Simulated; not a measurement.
## Electronic structure of Cl$_{2}$FHOTi in real space

```xyz
6

Ti   -0.0498   -0.1058    0.0023
F    -0.0737   -0.0267    1.7206
O     1.5595   -0.3259   -0.5308
H     2.4230   -0.4654   -0.8898
Cl   -0.8610    1.7761   -0.8033
Cl   -1.2932   -1.8044   -0.6429
```

These are results of RHF/def2-SVP, not measurements.

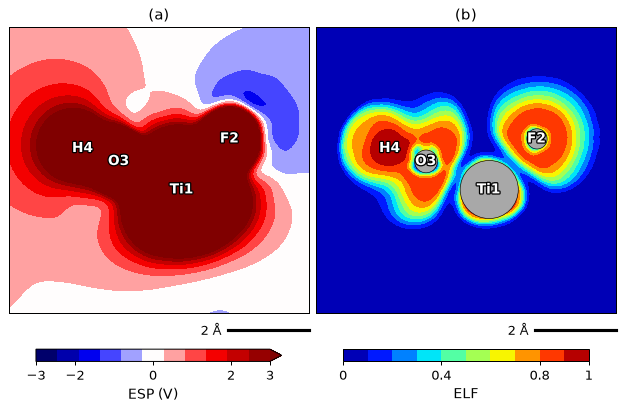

Figure 1. (a) molecular electrostatic potential; (b) ELF on the plane of atoms F2, Ti1 and O3. Grey discs cover the atomic cores in the ELF map.

Question: Read the bonding off the picture.

Answer:
- The plane passes through Ti, F, O and H nuclei.
- Ti–O (1.71 Å): the ELF peaks at about 0.80 in the valence shell of O, 0.5 Å from its nucleus, and drops to about 0.25 between the two atoms.
- Ti–F (1.72 Å): the ELF peaks at about 0.85 in the valence shell of F, 0.5 Å from its nucleus, and drops to about 0.25 between the two atoms.
- O–H (0.95 Å): the ELF climbs to about 1 towards the hydrogen, as it does in any bond to H: a covalent bond by its length.
- In this plane, outside the dense part of the molecule, the potential is most negative (−1.6 V) near F2.

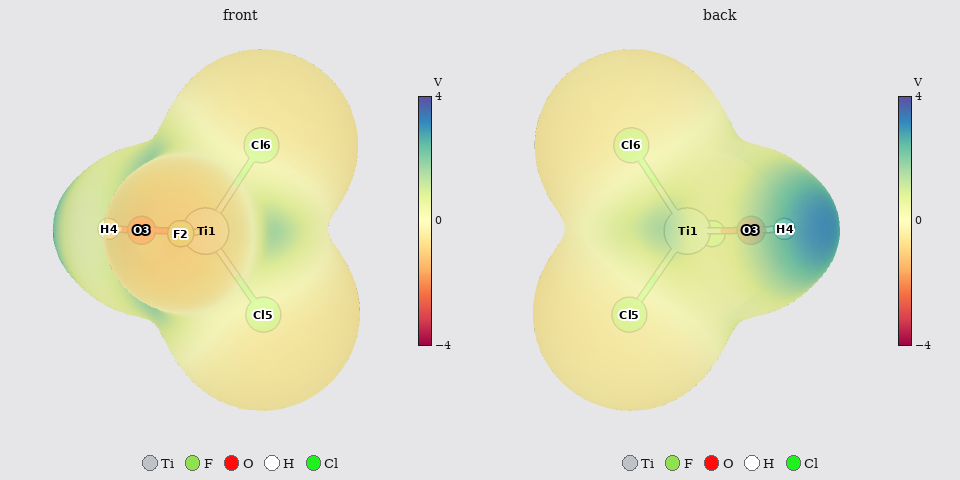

Figure 2. The electrostatic potential painted on the density surface at 0.001 e/bohr³, seen from the front and from behind; red is negative and blue positive.

Question: Which sites attract a positive test charge, and which a negative one?

Answer: A positive charge is drawn to the negative regions and a negative charge to the positive ones. The most negative region (about −1.0 V) lies over F2, the most positive (about +3.1 V) over H4.

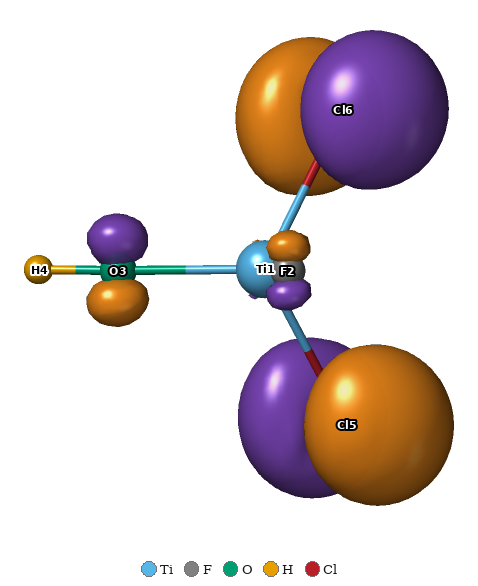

Figure 3. The HOMO−1 at ±0.15 Å⁻³ᐟ² (orange and purple are the two phases), seen across its widest extent.

Question: Where does this orbital lie, and at what energy?

Answer: Its weight (Hirshfeld) is mainly on Cl5 (about 45 %), Cl6 (about 45 %) and Ti1 (about 5 %); largely a combination of lone pairs on Cl5 and Cl6. Its energy is −12.84 eV.

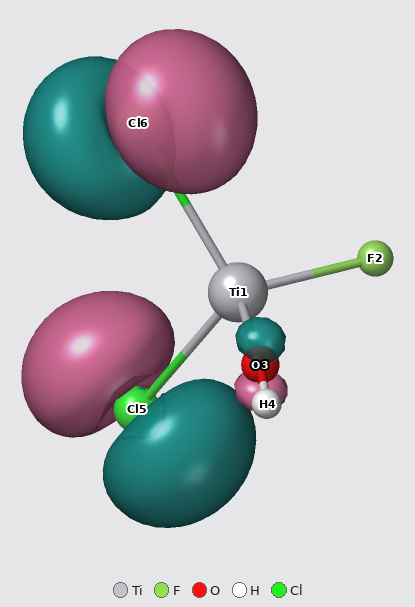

Figure 4. The HOMO at ±0.15 Å⁻³ᐟ² (teal and pink are the two phases), seen at an oblique angle.

Question: Describe this orbital and give its energy.

Answer: It lies mainly on Cl5 (about 45 %) and Cl6 (about 45 %); largely a combination of lone pairs on Cl5 and Cl6. Its energy is −12.50 eV.

Run time: the run behind this (6 atoms in its input) took 21 s on 2 threads of Arm Neoverse V1, with a peak memory of 0.22 GiB. Command: `dft run input.yaml --threads 2 --pin off --max-ram 3072MiB --backend cpu --events-out ev --progress --plain --runs-dir out`. The host was shared with other jobs. The program was a development build.
